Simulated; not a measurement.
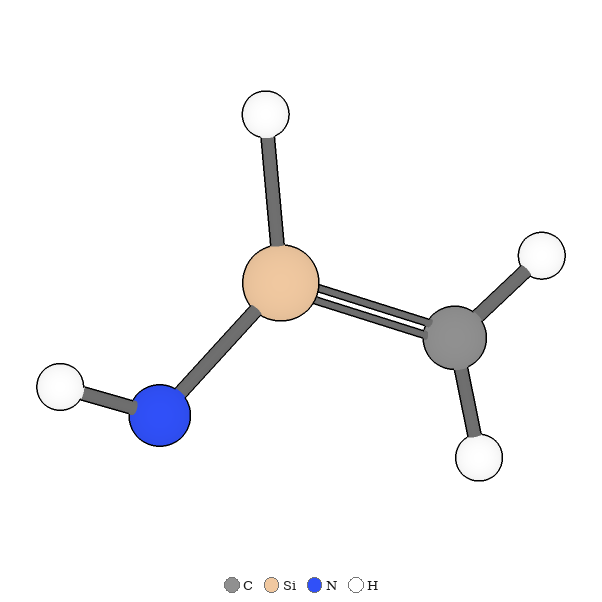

Charge 0, doublet. The geometry was computed by an optimisation with PBE0-D4/def2-TZVP. No frequency run is at hand to confirm it as a minimum. Method: UKS r2SCAN-D4/def2-TZVPP.

What does the calculation give?

The species is CH₄NSi (`C=[SiH][NH]`).
- ⟨S²⟩ of the determinant: 0.792
- dispersion correction: −2.6 kJ/mol

Run time: the r2SCAN-D4/def2-TZVPP run behind this (7 atoms in its input) took 7 s on 2 threads of Arm Neoverse V1. The host was shared with other jobs. The program was a development build.
